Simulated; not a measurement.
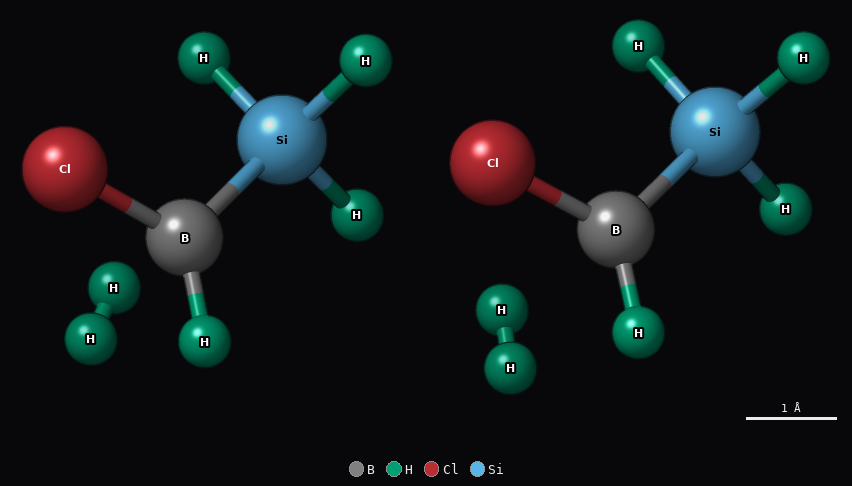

Two geometries of BSiH₆Cl, drawn at one scale. One is the start of a relaxation, the other its converged end. Style: ball-and-stick. Shown from a free direction.

All numbers below come from RKS PBE-D4/def2-SVP. Settings: no spin polarisation; force threshold 0.03 eV/Å; at most 50 steps.

Q: Which one is relaxed?

A: The right one is the relaxed one. The run was meant to prepare an end point of a later path (reaction) calculation, from a guessed geometry; whether the relaxed structure still is that end point isn't judged here. An H atom moves most after the best rigid fit: 0.58 Å. By element the largest moves are H 0.58 Å, B 0.16 Å, Si 0.13 Å, Cl 0.09 Å. Among the contacts that change: B–Si 1.975 → 2.026 Å, H–H 0.723 → 0.769 Å, B–Cl 1.762 → 1.756 Å. Over 11 accepted moves (12 points after the start) the energy falls by 0.115 eV. Largest force component: 1.6 eV/Å at the start, 0.0029 eV/Å at the end. The line search rejected the trial step at point 8 of the run, counted from 0. The forces were under the threshold at step 7 (counted from 0), but the run went on from there.

Limits of the set-up: the start holds two separate molecules, 2.4 Å apart at their closest, whose relative position is a soft coordinate.

Run time: the PBE-D4/def2-SVP relaxation behind this (9 atoms in its input) took 33 s (wall time) on one thread of Arm Neoverse V1, with a peak memory of 0.14 GiB. The command was `dft run input.yaml --threads 1 --pin off --max-ram 2048MiB --backend cpu --events-out ev --progress --plain --runs-dir out`. The host was shared, and the program was a development build.
